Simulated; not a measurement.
# Density of states of amorphous 30In₂O₃-33ZnO-37SnO₂ (mol %)

Amorphous 30In₂O₃-33ZnO-37SnO₂ (mol %). The cell has 98 atoms. It was melted and quenched with a classical force field, with Sc in place of In, then relaxed with the functional used here. A PBE calculation by the program (a plane-wave cutoff of 420 eV and the Γ point alone). The curves show what each element contributes.

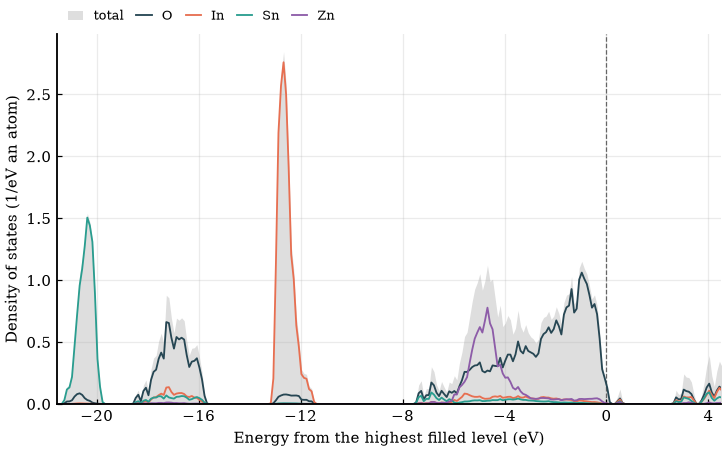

The gap between the highest filled and the lowest empty level is 0.5 eV. Only the Γ point was run; other k-points may narrow this a little. The uppermost 1.5 eV of filled states are almost all O p. From −13.1 to −11.5 eV lie the In d states, 10 electrons an atom; PBE puts them too high, by one to three eV. The lone peak at 0.5 eV is a single level: the Γ point catches only the bottom of that band, and more k-points would fill the empty stretch above it. Gaps from PBE are as a rule too small. Spin–orbit coupling is left out. Another cell of the same composition would give somewhat different levels, above all at the edges of the gap, where single levels can stand apart from the rest.

Cost of the run (SCF and DOS, PBE, Zn10In18Sn11O59, 98 atoms, k-mesh 1×1×1, cutoff 420 eV): 30 s of wall time on 4 threads of Arm Neoverse V2, shared host.
